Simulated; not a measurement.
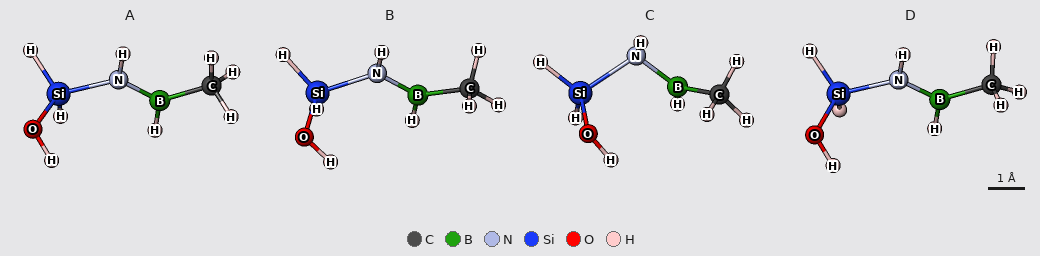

4 geometries from one relaxation of CH$_{8}$BNOSi, in shuffled order. A ball-and-stick model, seen at a tilt.

The run prepares the start of a later molecular dynamics calculation, from a guessed geometry.

The calculation used an electronic-structure code, UKS PBE0-D4/STO-3G. (collinear spin; force threshold 0.02 eV/Å; at most 40 steps)

> Order the frames from highest to lowest energy.

C, B, D, A. They are steps 0, 4, 10, 23, at +111.3 kJ/mol, +11.1 kJ/mol, +2.72 kJ/mol relative to the last. The energy falls by 111.3 kJ/mol in 20 accepted moves (23 points after the start). The largest force component goes from 3.4 to 0.019 eV/Å. The line search rejected the trial steps at points 6, 12, 22 of the run, counted from 0. The forces were under the threshold at step 17 (counted from 0), but the run went on from there. The largest move after the best rigid fit is that of an H atom, 1.46 Å. By element the largest moves are H 1.46 Å, O 1.00 Å, N 0.79 Å, B 0.51 Å, C 0.45 Å, Si 0.06 Å. Among the contacts that change: B–N 1.498 → 1.387 Å, N–Si 1.876 → 1.769 Å, C–H 1.160 → 1.098 Å, B–C 1.531 → 1.578 Å. Among the angles between lasting bonds that change: B–N–Si 108.8° → 126.8°, Si–N–H 105.9° → 116.0°, N–Si–O 105.5° → 111.2°. Among other motions, groups turn about B–C by about 60°.

Limits of the set-up: STO-3G is a minimal basis, so the numbers are rough.

Run time: the PBE0-D4/STO-3G relaxation behind this (13 atoms in its input) took 1.8 min (wall time) on one thread of Arm Neoverse V1, with a peak memory of 0.2 GiB. The command was `dft run input.yaml --threads 1 --pin off --max-ram 2048MiB --backend cpu --events-out ev --progress --plain --runs-dir out`. The host was shared with other jobs. The program was a development build.
